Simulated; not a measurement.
**TeMoS monolayer, Janus: modes against biaxial strain in the plane of the sheet**

Wanted: the shifts of the zone-centre modes of TeMoS monolayer, Janus with strain.

Method: DFT PBEsol, scalar-relativistic, plane waves, PAW; PAW set soft_1.

## 1. The starting structure

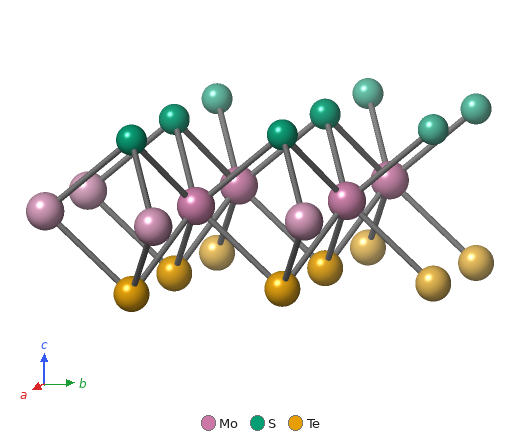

The starting structure, seen slightly off an axis (molybdenum pink, sulfur teal, tellurium orange). 2×2×1 cells are drawn. Some periodic images of atoms are drawn too.

The cell holds 3 atoms: 1 Mo, 1 S and 1 Te. Its edges and angles: a = 3.300 Å, b = 3.300 Å, c = 30.400 Å, α = 90.0°, β = 90.0°, γ = 120.0°. Vacuum lies along c. The height across the vacuum is the one that the program set for its solve, not the one typed.

## 2. A rough relaxation first

A rough relaxation comes first, because large forces or stress need no tight tolerances yet. The program lengthens the typed cell of 20.0 Å along the normal to 30.4 Å, as its cut-off of the electrostatics needs, and moves no atom.

The input, input.yaml:

```yaml
crystal:
  lattice:
    - [3.3, 0.0, 0.0]
    - [-1.65, 2.85788, 0.0]
    - [0.0, 0.0, 20.0]
  atoms:
    - { symbol: Mo, position: [0.333333, 0.666667, 0.5] }
    - { symbol: S, position: [0.666667, 0.333333, 0.58] }
    - { symbol: Te, position: [0.666667, 0.333333, 0.415] }
  periodic: [true, true, false]
kpoints:
  mp_grid: { grid: [9, 9, 1] }
hamiltonian:
  xc: pbesol
  pseudopotentials: { kind: paw, paw: { folder: soft_1 }, xc_functional: pbe }
scf:
  occupations: { method: gaussian, width: 0.1 }
output:
  forces: true
  stress: true
  eigenvalues: true
relax:
  adjacent_minimum: "off"
  f_tol: 0.05
  max_steps: 80
  cell: { stress_2d_tol: 0.02 }
```

Command:

```
$ dft run input.yaml --threads 4 --pin off --max-ram 16384MiB --backend cpu --events-out ev --progress --plain --runs-dir out
```

Numbers of over 12 decimals in the logs are rounded to 6 here.

What it wrote:

```text
[...]
F+E_penalty+E_count = -12685.63360382 eV   max|allowed force component| = 1.986e-2 eV/Å   (the final SCF, on the basis selected at the relaxed cell)
  cell:  # Å, volume = 289.1226 Å³
    - [3.313896, 0, 0]
    - [-1.656948, 2.869919, 0]
    - [0, 0, 30.4]
  atoms:
    - { symbol: Mo, position: [0.333333, 0.666667, 0.332563] }
    - { symbol: S, position: [0.666667, 0.333333, 0.380895] }
    - { symbol: Te, position: [0.666667, 0.333333, 0.270095] }
[key lines of the parts left out:]
SCF converged after 8 iterations
Free energy (F): -12685.633604 eV
Fermi energy:    -4.621688 eV
P = ½ c Tr σ = -0.0161 N/m
```

Elapsed: 9.1 s, on 4 threads of Intel Xeon 6975P-C (Granite Rapids), shared host; peak memory 0.65 GiB; 32 s of CPU time.

Relaxation path:

```tsv
step	energy less that of the first step (eV)	largest force component (eV/Å)	volume (Å³)
1	0.0000	4.6964	286.70
2	-0.2189	2.0593	290.14
3	-0.3823	0.6418	290.73
4	-0.3959	0.2347	288.82
5	-0.3979	0.0199	289.12
6*	-0.3980	0.0199	289.12
```

Relaxation steps marked * repeat the geometry before them on a plane-wave basis chosen anew for their cell, so energy and pressure can jump there.

Forces are held to the 6 operations that the run works with; a distortion that breaks them can't arise in this run.

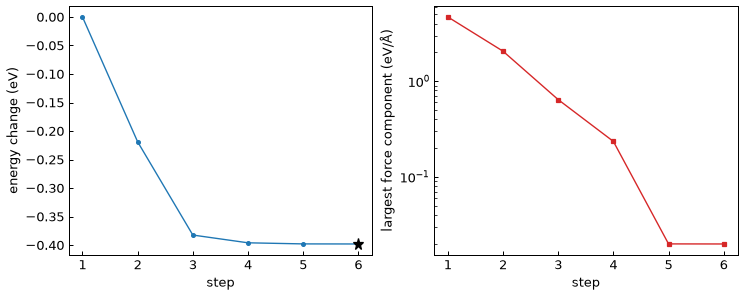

Energy and largest force along the relaxation. Stars mark steps on a basis chosen anew.

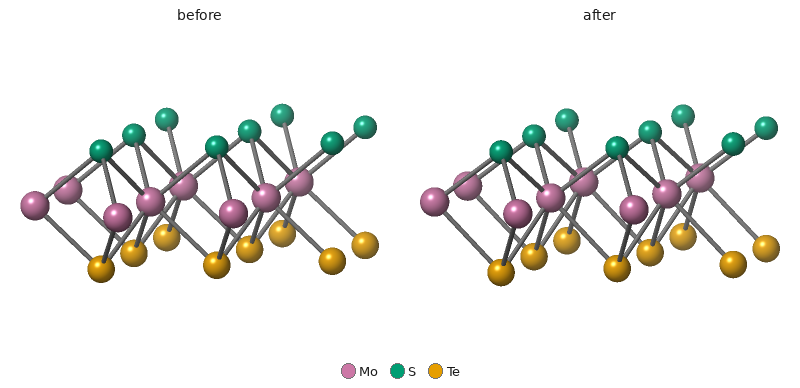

The structure before and after the relaxation, drawn at the same scale.

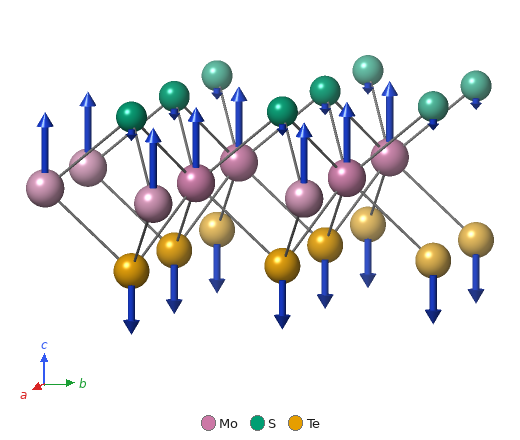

Displacements in the relaxation, exaggerated, measured against the changing cell; the longest in the cell stands for 0.11 Å. 2×2×1 cells are drawn. Some periodic images of atoms are drawn too.

```tsv
cell as run	before	after	change
a (Å)	3.300	3.314	+0.4 %
b (Å)	3.300	3.314	+0.4 %
```

The atoms that moved most (Å, along periodic axes as changes of fractional coordinates times the final cell, across vacuum about the mean position):

```tsv
atom	dx	dy	dz	length
Mo1	0.000	0.000	0.110	0.110
Te3	0.000	0.000	-0.089	0.089
S2	0.000	0.000	-0.021	0.021
```

Final coordinates:

```xyz
3
Lattice="3.3139 0.0000 0.0000 -1.6569 2.8699 0.0000 0.0000 0.0000 30.4000" Properties=species:S:1:pos:R:3
Mo    0.0000    1.9133   10.1099
S     1.6569    0.9566   11.5792
Te    1.6569    0.9566    8.2109
```

Numbers from this step:

* gap on the k-mesh: 1.179 eV
* area per atom: 3.17 Å²

The relaxation ends with a largest force component of 0.020 eV/Å.

## 3. Relaxation

The cell and atoms are relaxed, since residual forces and stress would shift the frequencies.

input.yaml, the sections that differ from step 2:

```yaml
crystal:
  lattice:
    - [3.313896498, 0.0, 0.0]
    - [-1.656948249, 2.8699185528, 0.0]
    - [0.0, 0.0, 30.4]
  atoms:
    - { symbol: Mo, position: [0.3333333333, 0.6666666667, 0.3325630767] }
    - { symbol: S, position: [0.6666666667, 0.3333333333, 0.3808948008] }
    - { symbol: Te, position: [0.6666666667, 0.3333333333, 0.2700947541] }
  periodic: [true, true, false]
scf:
  occupations: { method: gaussian, width: 0.02 }
relax:
  adjacent_minimum: "off"
  f_tol: 0.005
  max_steps: 80
  cell: { stress_2d_tol: 0.02 }
# kpoints, hamiltonian, output: as in step 2
```

What it wrote:

```text
[...]
Crystal: 3 atoms, lattice volume = 289.123 Å³
Basis set: ecut = 420 eV, 5753 PW (Γ), exchange–correlation on 48×48×432 points (8 copies of the dense FFT grid, shifted against one another)
Bands: 22, of which v1, the nominal top of the filled ones, is band 18 counted from 1 (17 counted from 0)
Symmetry: 6 space group operations
[...]
k-points: 12 of 81 (time reversal used)
[...]
° read free of the cell's end (the report's vacuum.weakly_bound_levels)
--- Relaxed structure (3 steps of the walk, 2 accepted, 1 SCFs on fresh bases) ---
[...]
cell:  # Å, volume = 289.1971 Å³
    - [3.314323, 0.0, 0]
    - [-1.657162, 2.870288, 0]
    - [0, 0, 30.4]
  atoms:
    - { symbol: Mo, position: [0.333333, 0.666667, 0.332551] }
    - { symbol: S, position: [0.666667, 0.333333, 0.380863] }
    - { symbol: Te, position: [0.666667, 0.333333, 0.270138] }
[key lines of the parts left out:]
SCF converged after 8 iterations
Free energy (F): -12685.633624 eV
Fermi energy:    -4.620695 eV
P = ½ c Tr σ = -0.0014 N/m
```

Wall time 6 s (4 threads); peak memory 0.65 GiB; 22 s of CPU time.

Little changed from the start: no atom moved by 0.005 Å and no cell edge by 0.1 %.

Numbers from this step:

| Property | Result |
| --- | --- |
| gap on the k-mesh | 1.174 eV |
| area per atom | 3.171 Å² |

## 4. Tight relaxation

Phonons need small forces and stress, so the relaxation is finished with tight tolerances on 9×9×1 k points.

The input, input.yaml:

```yaml
crystal:
  lattice:
    - [3.3143230745, 0.0, 0.0]
    - [-1.6571615372, 2.8702879788, 0.0]
    - [0.0, 0.0, 30.4]
  atoms:
    - { symbol: Mo, position: [0.3333333333, 0.6666666667, 0.3325514139] }
    - { symbol: S, position: [0.6666666667, 0.3333333333, 0.380863399] }
    - { symbol: Te, position: [0.6666666667, 0.3333333333, 0.2701378187] }
  periodic: [true, true, false]
kpoints:
  mp_grid: { grid: [9, 9, 1] }
hamiltonian:
  xc: pbesol
  pseudopotentials: { kind: paw, paw: { folder: soft_1 }, xc_functional: pbe }
scf:
  occupations: { method: fixed }
output:
  forces: true
  stress: true
  eigenvalues: true
  write_density: true
  write_potential: true
  elf: true
  volumetric_format: npy
relax:
  adjacent_minimum: "off"
  f_tol: 0.001
  max_steps: 60
  cell: { stress_2d_tol: 0.002 }
```

What it wrote:

```text
[...]
Crystal: 3 atoms, lattice volume = 289.197 Å³
Basis set: ecut = 420 eV, 5753 PW (Γ), exchange–correlation on 48×48×432 points (8 copies of the dense FFT grid, shifted against one another)
Bands: 22, of which v1, the nominal top of the filled ones, is band 18 counted from 1 (17 counted from 0)
Symmetry: 6 space group operations
[...]
k-points: 12 of 81 (time reversal used)
[...]
--- Relaxed structure (1 steps of the walk, 1 accepted, 1 SCFs on fresh bases) ---
[...]
cell:  # Å, volume = 289.1971 Å³
    - [3.314323, -2.886754408753163e-11, 0.0]
    - [-1.657162, 2.870288, 0.0]
    - [0.0, 0.0, 30.4]
  atoms:
    - { symbol: Mo, position: [0.333333, 0.666667, 0.332551] }
    - { symbol: S, position: [0.666667, 0.333333, 0.380863399] }
    - { symbol: Te, position: [0.666667, 0.333333, 0.270138] }
[key lines of the parts left out:]
SCF converged after 10 iterations
Free energy (F): -12685.633624 eV
Fermi energy:    -5.207448 eV
P = ½ c Tr σ = -0.0014 N/m
```

It took 4.1 s on 4 threads; peak memory 0.64 GiB; 15 s of CPU time.

Little changed from the start: no atom moved by 0.005 Å and no cell edge by 0.1 %.

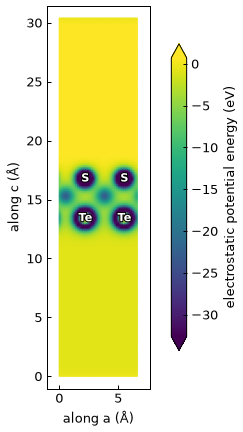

Electrostatic potential energy in the ac plane at fractional y = 0.333, with atoms of S and Te within 0.2 Å of it. With pseudopotentials it is smooth inside the atoms' cores, unlike the true potential.

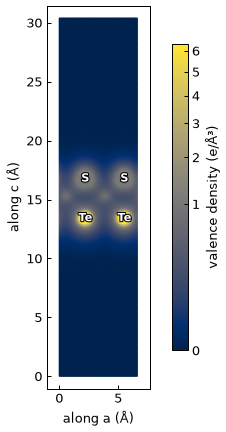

Valence density in the ac plane at fractional y = 0.333, with atoms of S and Te within 0.2 Å of it. It is the smooth field of the valence electrons, not physical close to the nuclei. The colour scale is stretched toward low values.

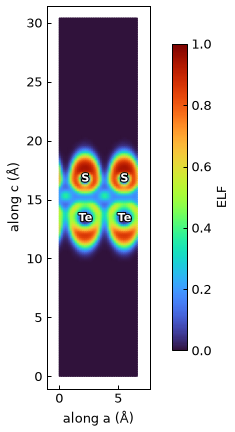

ELF in the ac plane at fractional y = 0.333, with atoms of S and Te within 0.2 Å of it. It is the smooth field of the valence electrons, not physical close to the nuclei.

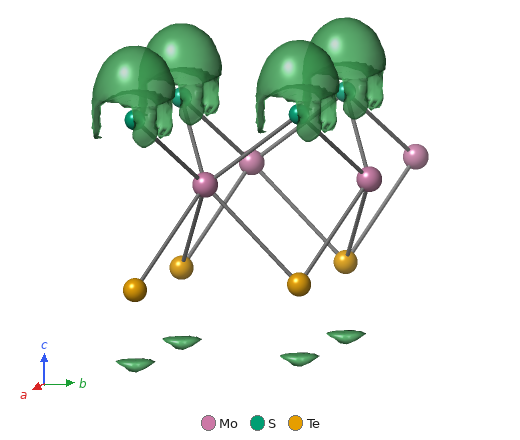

Surface of ELF = 0.85. 2×2×1 cells are drawn.

The largest force component left is 0.32 meV/Å, within the tolerances set.

## 5. Zone-centre response at rest

The force constants come from the linear response of the density to a displacement.

The modes at rest are the reference of the series.

Edit input.yaml of step 4 so:

```diff
@@ -18,13 +18,4 @@
 output:
-  forces: true
-  stress: true
   eigenvalues: true
-  write_density: true
-  write_potential: true
-  elf: true
-  volumetric_format: npy
-relax:
-  adjacent_minimum: "off"
-  f_tol: 0.001
-  max_steps: 60
-  cell: { stress_2d_tol: 0.002 }
+phonons:
+  method: dfpt
```

What it wrote:

```text
[...]
Crystal: 3 atoms, lattice volume = 289.197 Å³
Basis set: ecut = 420 eV, 5753 PW (Γ), exchange–correlation on 48×48×432 points (8 copies of the dense FFT grid, shifted against one another)
Bands: 22, of which v1, the nominal top of the filled ones, is band 18 counted from 1 (17 counted from 0)
Symmetry: 6 space group operations
k-points: 25 of 81 (irreducible under 2 space group operations, time reversal used)
[...]
SCF iter   1: F=—  HF=-12686.804622 eV  |F-HF|=—  |Δ(HF+E_count)|=         —  Δρ=3.14e-2  dr2=5.11e0  ethr=3.10e-3  ⟨swp⟩=7.6  Hψ=3346  notcnv=0  defer=45
[...]
SCF iter  15: F=-12685.633624 eV  HF=-12685.633624 eV  |F-HF|=3.82e-11  |Δ(HF+E_count)|=  3.09e-11  Δρ=2.23e-8  dr2=9.84e-12  ethr=1.00e-12  ⟨swp⟩=8.9  Hψ=3337  notcnv=0
SCF 1 converged in 15 iterations: F = -12685.633624 eV  dr2 = 9.84e-12
[...]
DFPT response loops at Γ: preconditioner auto → none (the input reference at scf.mixing.eps_inf says where Resta's filter doesn't serve); β = 0.50; Broyden in place of MSR1
SCF converged after 15 iterations
Free energy (F): -12685.633624 eV
[...]
Internal energy: -12685.633624 eV  (E = F + TS)
E sigma→0 (E₀):  -12685.633624 eV
Fermi energy:    -5.207451 eV
[...]
--- Band table (eV; the first three rows and the last of 25) ---
  k-point 0: bands = [... 14 lower, -7.8321, -6.1786, -6.1786, -5.2075, -2.5563, -2.5563, -1.4066, -1.4066]
  k-point 1: bands = [... 14 lower, -7.6703, -6.4364, -6.3195, -5.2653, -2.7886, -2.4849 (-2.4849°), -2.4340, -1.6290]
  k-point 2: bands = [... 14 lower, -7.8595, -6.9623, -6.3857, -5.7132, -3.6842, -2.8241, -2.6025, -1.5908]
  k-point 24: bands = [... 14 lower, -8.5015, -7.8355, -6.8510, -5.8195, -3.9555, -3.2308, -2.5615, -1.4525]
  ° read free of the cell's end (the report's vacuum.weakly_bound_levels)
--- Phonons (Γ-DFPT): 6 representative perturbations + reference, on 25 of 81 k-points (Σ response iterations 26) ---
  k mesh reduced under 2 symmetry operations, with k and −k counted as one. Each operation leaves every solved perturbation unchanged. A smaller set is not used because it would not reduce the number of displacements times k-points to solve
  ASR residual: 3.797e-5 → 0.000e0 eV/Å²; symmetrization residual: 3.513e-5 eV/Å²
  ASR residual per site (eV/Å²): 2.42e-5 2.73e-5 3.80e-5
  Γ frequencies (cm⁻¹): 0.00 0.00 0.00 162.15 162.15 231.85 336.82 336.82 416.91
  non-analytic LO–TO correction: not included (Born effective charges unavailable; polar crystals: no LO–TO splitting at Γ)
```

Wall time 19 s (4 threads); peak memory 1.1 GiB.

This step gave:

- sum-rule residual before enforcement: 3.80e-5 eV/Å²
- point group: 3m
- highest optical mode at the zone centre (no LO-TO term): 416.9 cm⁻¹
- lowest optical zone-centre mode: 162.2 cm⁻¹

Without the LO-TO term. Patterns of degenerate modes are one choice out of their space. Modes at Γ, with each element's share of the kinetic energy:

```tsv
mode	frequency (cm⁻¹)	symmetry	Mo %	S %	Te %
1	0.0	acoustic	38	13	50
2	0.0	acoustic	38	13	50
3	0.0	acoustic	38	13	50
4	162.2	E	27	24	49
5	162.2	E	27	24	49
6	231.8	A1	32	18	50
7	336.8	E	35	63	1
8	336.8	E	35	63	1
9	416.9	A1	30	69	0
```

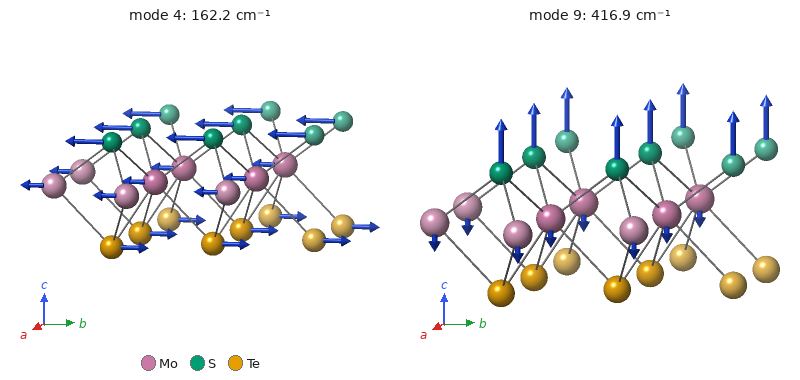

Displacement patterns of modes 4 and 9 at Γ; arrows are exaggerated. 2×2×1 cells are drawn. Some periodic images of atoms are drawn too.

Before it was imposed, the acoustic sum rule was missed by 3.8e-5 eV/Å². Small misses are needed for a sound result but don't prove that mesh and cutoff are converged. The lowest optical mode is real, 162 cm⁻¹.

## 6. A member of the series: biaxial strain of +5 % in the plane of the sheet

The cell takes a biaxial strain of +5 % in the plane of the sheet. The cell is held, and the atoms relax in it.

input.yaml, the sections that differ from step 5:

```yaml
crystal:
  lattice:
    - [3.4800392282, 0.0, 0.0]
    - [-1.7400196141, 3.0138023778, 0.0]
    - [0.0, 0.0, 30.4]
  atoms:
    - { symbol: Mo, position: [0.3333333333, 0.6666666667, 0.3324470856] }
    - { symbol: S, position: [0.6666666667, 0.3333333333, 0.3793231084] }
    - { symbol: Te, position: [0.6666666667, 0.3333333333, 0.2717824377] }
  periodic: [true, true, false]
scf:
  occupations: { method: gaussian, width: 0.02 }
output:
  forces: true
  stress: true
  eigenvalues: true
relax:
  adjacent_minimum: "off"
  f_tol: 0.001
  max_steps: 60
# kpoints, hamiltonian: as in step 5
# phonons: removed
```

What it wrote:

```text
[...]
--- Relaxed structure (5 steps of the walk, 4 accepted, 0 SCFs on fresh bases) ---
  F+E_penalty+E_count = -12685.44743479 eV   max|allowed force component| = 4.331e-6 eV/Å
  cell:  # Å, volume = 318.8398 Å³
    - [3.480039, 0.0, 0.0]
    - [-1.740020, 3.013802, 0.0]
    - [0.0, 0.0, 30.4]
  atoms:
    - { symbol: Mo, position: [0.333333, 0.666667, 0.332425] }
    - { symbol: S, position: [0.666667, 0.333333, 0.378965] }
    - { symbol: Te, position: [0.666667, 0.333333, 0.272162] }
[key lines of the parts left out:]
SCF converged after 5 iterations
Free energy (F): -12685.447435 eV
Fermi energy:    -4.817091 eV
P = ½ c Tr σ = -5.6722 N/m
```

Run time: 6.8 s. Hardware: 4 threads; peak memory 0.67 GiB; 25 s of CPU time.

The steps of the relaxation:

```tsv
step	energy less that of the first step (eV)	largest force component (eV/Å)
1	0.0000	0.1735
2	0.0060	0.4501
3	-0.0019	0.0175
4	-0.0019	0.0046
5	-0.0019	0.0000
```

Relaxation step 2 was tried and not accepted.

The run keeps the 6 symmetry operations that it works with, so distortions that break them were not tested.

The atoms that moved most (Å):

```tsv
atom	dx	dy	dz	length
Te3	0.000	0.000	0.012	0.012
S2	0.000	0.000	-0.011	0.011
```

Final coordinates:

```xyz
3
Lattice="3.4800 0.0000 0.0000 -1.7400 3.0138 0.0000 0.0000 0.0000 30.4000" Properties=species:S:1:pos:R:3
Mo    0.0000    2.0092   10.1057
S     1.7400    1.0046   11.5205
Te    1.7400    1.0046    8.2737
```

This step gave:

```
gap on the k-mesh : 0.3210 eV
area per atom     : 3.496 Å²
```

The largest force component left is 0.0085 meV/Å.

## 7. Zone-centre modes of the member: biaxial strain of +5 % in the plane of the sheet

The zone-centre modes follow for biaxial strain of +5 % in the plane of the sheet.

input.yaml, the sections that differ from step 6:

```yaml
crystal:
  lattice:
    - [3.4800392282, 0.0, 0.0]
    - [-1.7400196141, 3.0138023778, 0.0]
    - [0.0, 0.0, 30.4]
  atoms:
    - { symbol: Mo, position: [0.3333333333, 0.6666666667, 0.3324254134] }
    - { symbol: S, position: [0.6666666667, 0.3333333333, 0.3789651824] }
    - { symbol: Te, position: [0.6666666667, 0.3333333333, 0.2721620358] }
  periodic: [true, true, false]
scf:
  occupations: { method: fixed }
output:
  eigenvalues: true
phonons:
  method: dfpt
# kpoints, hamiltonian: as in step 6
# relax: removed
```

What it wrote:

```text
[...]
Crystal: 3 atoms, lattice volume = 318.840 Å³
Basis set: ecut = 420 eV, 6215 PW (Γ), exchange–correlation on 48×48×432 points (8 copies of the dense FFT grid, shifted against one another)
Bands: 22, of which v1, the nominal top of the filled ones, is band 18 counted from 1 (17 counted from 0)
Symmetry: 6 space group operations
k-points: 25 of 81 (irreducible under 2 space group operations, time reversal used)
[...]
SCF iter   1: F=—  HF=-12686.722614 eV  |F-HF|=—  |Δ(HF+E_count)|=         —  Δρ=3.22e-2  dr2=5.77e0  ethr=3.10e-3  ⟨swp⟩=7.9  Hψ=3360  notcnv=0  defer=49
[...]
SCF iter  17: F=-12685.447435 eV  HF=-12685.447435 eV  |F-HF|=1.27e-11  |Δ(HF+E_count)|=  3.64e-12  Δρ=3.47e-8  dr2=2.75e-11  ethr=1.00e-12  ⟨swp⟩=8.9  Hψ=3373  notcnv=0
SCF 1 converged in 17 iterations: F = -12685.447435 eV  dr2 = 2.75e-11
[...]
SCF converged after 17 iterations
Free energy (F): -12685.447435 eV
[...]
Internal energy: -12685.447435 eV  (E = F + TS)
E sigma→0 (E₀):  -12685.447435 eV
Fermi energy:    -4.977187 eV
[...]
--- Band table (eV; the first three rows and the last of 25) ---
  k-point 0: bands = [... 14 lower, -7.3344, -6.6237, -6.6237, -4.9772, -2.9957, -2.9957, -2.1571, -2.1571]
  k-point 1: bands = [... 14 lower, -7.4502, -6.7634, -6.6818, -5.1311, -3.2114, -2.9109, -2.8771, -2.3249]
  k-point 2: bands = [... 14 lower, -8.1469, -6.8964, -6.8280, -5.6622, -3.8206, -3.2649, -2.9658, -2.1501]
  k-point 24: bands = [... 14 lower, -8.3964, -7.9014, -6.8045, -5.9936, -4.0036, -3.8852, -2.8619, -1.8625]
[...]
ASR residual: 5.999e-5 → 0.000e0 eV/Å²; symmetrization residual: 1.848e-5 eV/Å²
  ASR residual per site (eV/Å²): 4.59e-5 6.00e-5 2.83e-5
  Γ frequencies (cm⁻¹): 0.00 0.00 0.00 158.67 158.67 231.20 310.53 310.53 390.41
[...]
```

The job ended after 20 s (4 threads; peak memory 1.1 GiB).

Numbers from this step:

| Quantity | Value |
| --- | --- |
| sum-rule residual before enforcement | 6.00e-5 eV/Å² |
| highest optical mode at the zone centre (no LO-TO term) | 390.4 cm⁻¹ |
| lowest optical zone-centre mode | 158.7 cm⁻¹ |

Without the LO-TO term. Patterns of degenerate modes are one choice out of their space. Modes at Γ, with each element's share of the kinetic energy:

```tsv
mode	frequency (cm⁻¹)	symmetry	Mo %	S %	Te %
1	0.0	acoustic	38	13	50
2	0.0	acoustic	38	13	50
3	0.0	acoustic	38	13	50
4	158.7	E	26	26	48
5	158.7	E	26	26	48
6	231.2	A1	33	17	50
7	310.5	E	37	62	2
8	310.5	E	37	62	2
9	390.4	A1	30	70	0
```

The lowest optical mode is real, 159 cm⁻¹, and the highest lies at 390.4 cm⁻¹.

For the highest optical mode at the zone centre (no LO-TO term), step 5 gave 417 cm⁻¹; this run, with strain 5 %, gives 390 cm⁻¹ (-6 %).

[end of part 1 of 2]

[Logs are printed without paths, hosts, clocks, repeated set-up lines and the standing remarks that a program may print on its own settings, such as how far it seeks lower states.]

[Hosts, paths, dates, database ids (printed as entryN), source tags and the programs' standing remarks are cut or masked in the printed files.]
